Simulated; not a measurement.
# Hf (model cell, started as body-centred cubic): following an unstable mode, part 3 of 3

Aim: this structure of Hf (model cell, started as body-centred cubic) is to be tested for unstable modes, and one is followed downhill.

DFT PBE, scalar-relativistic, plane waves, PAW; PAW set soft_1.

So far. Step 5 (Energy along the mode, all amplitudes (two of the runs …): The lowest of the steps tried is at 0.22 Å, 29.2 meV/atom below the parent; the bottom of the well need not coincide with a step. Step 7 (The new phase in its own primitive cell): The largest force component left is 0.90 meV/Å and the pressure is 0.000 GPa, within the tolerances set. The cell now holds 22.43 Å³/atom. The relaxed cell has a, b, c = 3.118, 11.722, 4.909 Å (conventional setting).

This is not the structure that Hf takes at ambient pressure and room temperature (hexagonal, No. 194); it is a model or a phase of other conditions.

### 8. Modes of the new phase, k-mesh 14×14×10

A relaxed structure may still be a saddle point, so its zone-centre modes are computed. No field response is asked, since the mesh shows no gap.

input.yaml reads:

```yaml
crystal:
  lattice:
    - [1.5589446877, -5.8610473208, 0.0]
    - [1.5589446877, 5.8610473208, 0.0]
    - [0.0, 0.0, 4.9087688036]
  atoms:
    - { symbol: Hf, position: [0.8213419603, 0.1786580397, 0.75] }
    - { symbol: Hf, position: [0.1786580397, 0.8213419603, 0.25] }
    - { symbol: Hf, position: [0.5667649949, 0.4332350051, 0.75] }
    - { symbol: Hf, position: [0.4332350051, 0.5667649949, 0.25] }
kpoints:
  mp_grid: { grid: [14, 14, 10] }
hamiltonian:
  xc: pbe
  pseudopotentials: { kind: paw, paw: { folder: soft_1 } }
scf:
  occupations: { method: methfessel_paxton, width: 0.2 }
output:
  eigenvalues: true
phonons:
  method: dfpt
```

Command:

```sh
$ dft run input.yaml --threads 4 --pin off --max-ram 16384MiB --backend cpu --events-out ev --progress --plain --runs-dir out
```

Numbers of over 12 decimals in the logs are rounded to 6 here.

What it wrote:

```text
zone centre: on kpoints.mp_grid the ground state, and the responses unless they are solved on pairs of k-points, stand on 342 of the mesh's 1960 k-points, reduced under 4 symmetry operations, with k and −k counted as one. Each operation leaves every solved displacement unchanged or reverses it
[...]
Crystal: 4 atoms, lattice volume = 89.703 Å³
Basis set: ecut = 420 eV, 1755 PW (Γ), exchange–correlation on 90×90×72 points (8 copies of the dense FFT grid, shifted against one another)
Bands: 63, of which v1, the nominal top of the filled ones, is band 52 counted from 1 (51 counted from 0)
Symmetry: 8 space group operations
k-points: 342 of 1960 (irreducible under 4 space group operations, time reversal used)
[...]
SCF iter   1: F=—  HF=-62889.111540 eV  |F-HF|=—  |Δ(HF+E_count)|=         —  Δρ=3.51e-2  dr2=1.44e0  ethr=3.10e-3  ⟨swp⟩=5.5  Hψ=65343  notcnv=0
[...]
SCF iter  14: F=-62888.639610 eV  HF=-62888.639610 eV  |F-HF|=7.28e-12  |Δ(HF+E_count)|=    0.00e0  S|Δr|=    0.00e0  Δρ=3.72e-8  dr2=1.37e-12  ethr=1.00e-12  ⟨swp⟩=8.6  Hψ=138306  notcnv=0
SCF 1 converged in 14 iterations: F = -62888.639610 eV  dr2 = 1.37e-12
[...]
DFPT response loops at Γ: preconditioner auto → Kerker (q_TF=auto, 2.796 Å⁻¹) (partly filled bands, converged f_vac=0.000); β = 1.00, the filter's whole step (`scf.mixing.beta` (0.50) is not read by the response loops under this deck's `scf.mixing.preconditioner`; to damp them name `kerker` or `kerker_dos`, under which they read `scf.mixing.beta`, and type it under 1.00, their step now; both keys bind the ground state too); Broyden in place of MSR1
SCF converged after 14 iterations
[...]
Free energy (F): -62888.639610 eV
[...]
Internal energy: -62888.638204 eV  (E = F + TS)
E sigma→0 (E₀):  -62888.639258 eV
Entropy (-TS):   -0.001406 eV (-0.352 meV/atom)
Fermi energy:    17.925784 eV
[...]
--- Band table (eV; the first three rows and the last of 342) ---
  k-point 0: bands = [... 48 lower, 16.6509, 17.0709, 17.0733, 17.6805, 18.9857, 19.1226, 19.1486, 19.9878, ... 7 higher]
  k-point 1: bands = [... 48 lower, 16.8706, 17.0166, 17.1113, 17.8804, 18.7948, 19.0752, 19.0871, 20.0278, ... 7 higher]
  k-point 2: bands = [... 48 lower, 17.0320, 17.2220, 17.3411, 18.2412, 18.4779, 18.8650, 18.9132, 19.9137, ... 7 higher]
  k-point 341: bands = [... 48 lower, 17.2229, 17.2229, 17.5269, 17.5269, 18.0249, 18.0249, 19.0216, 19.0216, ... 7 higher]
--- Phonons (Γ-DFPT): 6 representative perturbations + reference, on 342 of 1960 k-points (Σ response iterations 20) ---
  k mesh reduced under 4 symmetry operations, with k and −k counted as one. Each operation leaves every solved displacement unchanged or reverses it
  ASR residual: 6.924e-5 → 0.000e0 eV/Å²; symmetrization residual: 7.435e-6 eV/Å²
  ASR residual per site (eV/Å²): 6.92e-5 6.92e-5 2.20e-5 2.20e-5
  Γ frequencies (cm⁻¹): 0.00 0.00 0.00 51.04 62.14 85.88 87.61 93.75 98.64 119.27 122.73 125.29
  non-analytic LO–TO correction: not included (Born effective charges unavailable; polar crystals: no LO–TO splitting at Γ)
```

The job ended after 7.4 min (4 threads of Arm Neoverse V2, shared host; peak memory 5.3 GiB).

This step gave:

- sum-rule residual before enforcement: 6.92e-5 eV/Å²
- point group: mmm
- highest optical mode at the zone centre (no LO-TO term): 125.3 cm⁻¹
- lowest optical zone-centre mode: 51.04 cm⁻¹

Patterns of degenerate modes are one choice out of their space. Modes at Γ:

| mode | frequency (cm⁻¹) | symmetry |
| --- | --- | --- |
| 1 | 0.0 | acoustic |
| 2 | 0.0 | acoustic |
| 3 | 0.0 | acoustic |
| 4 | 51.0 | B1g |
| 5 | 62.1 | B3g |
| 6 | 85.9 | Ag |
| 7 | 87.6 | B1u |
| 8 | 93.8 | B3u |
| 9 | 98.6 | B1g |
| 10 | 119.3 | Ag |
| 11 | 122.7 | B3g |
| 12 | 125.3 | B2u |

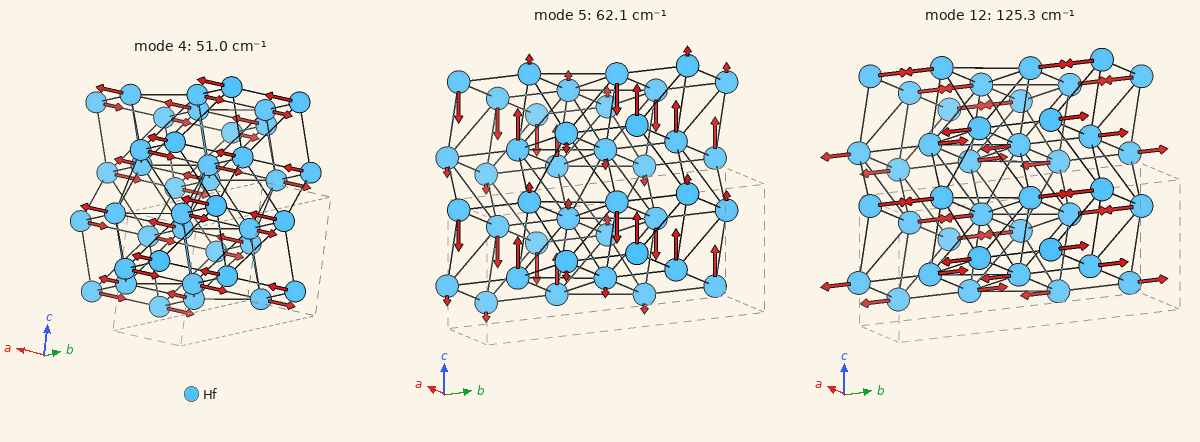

Displacement patterns of modes 4, 5 and 12 at Γ; arrows are exaggerated. 2×1×2 conventional cells are drawn. Some periodic images of atoms are drawn too.

Before it was imposed, the acoustic sum rule was missed by 6.9e-5 eV/Å². Small misses are needed for a sound result but don't prove that mesh and cutoff are converged. The lowest optical mode is real, 51.0 cm⁻¹.

### 9. The phases reached

The phases reached along the modes that were followed are set side by side.

Energies are those of the first relaxation, on the mesh of the frozen mode; space group, volume and gap are those of the last relaxation. Phases, by row:

| mode frozen in | space group | energy from parent (meV/atom) | volume (Å³/atom) | gap on mesh (eV) | lowest zone-centre optical mode (cm⁻¹) | largest shift (Å) |
| --- | --- | --- | --- | --- | --- | --- |
| parent | Im-3m | 0 | 22.26 | 0 | – | – |
| q = (0, 0, -0.5), 91i cm⁻¹ | P6_3/mmc | -180.3 | 22.53 | 0 | 81.6 | 0.463 |
| q = (0, 0.25, 0.25), 56i cm⁻¹ | Cmcm | -132.8 | 22.43 | 0 | 51 | 0.587 |

### 10. Results

```json
{"unstable mode of the parent": "q = (0, 0.25, 0.25), 56i cm⁻¹", "depth at the lowest point sampled": "29.2 meV/atom", "largest atomic shift at that point": "0.22 Å", "space group reached (within 0.01 Å)": "Cmcm", "energy gained over the parent (first relaxation, on the mesh of the frozen mode)": "133 meV/atom", "volume per atom, phase reached": "22.4 Å³", "lowest optical zone-centre mode, phase reached": "51.0 cm⁻¹", "highest optical mode at the zone centre (no LO-TO term), phase reached": "125 cm⁻¹"}
```

**Reading.** Along this mode the structure falls into Cmcm, 133 meV/atom below the parent. At the parent's cell the well is 29.25 meV/atom deep on the steps tried, with its lowest point at a shift of 0.22 Å. Relaxing atoms and cell changes the gain by +103.56 meV/atom against the lowest step (energies at zero smearing). Most of the total comes from this relaxation. The new phase has no imaginary mode at the zone centre of its cell; other wavevectors were not checked. Of the 2 patterns followed to their end from this parent, this one ends 47.5 meV/atom above the lowest, P6_3/mmc. Each path keeps the symmetry of its pattern, so a lower phase may lie along a pattern not tried. With no gap, or one that is small against the smearing, the frequencies hang on the k mesh and the smearing, most of all near Kohn anomalies. Spin-orbit coupling is left out, which can matter for the heavy elements here. The starting cell was built on a prototype and not taken from a measurement, so the phase need not exist.

[Logs are printed without paths, hosts, clocks, repeated set-up lines and the standing remarks that a program may print on its own settings, such as how far it seeks lower states.]

[Hosts, paths, dates, database ids (printed as entryN), source tags and the programs' standing remarks are cut or masked in the printed files.]
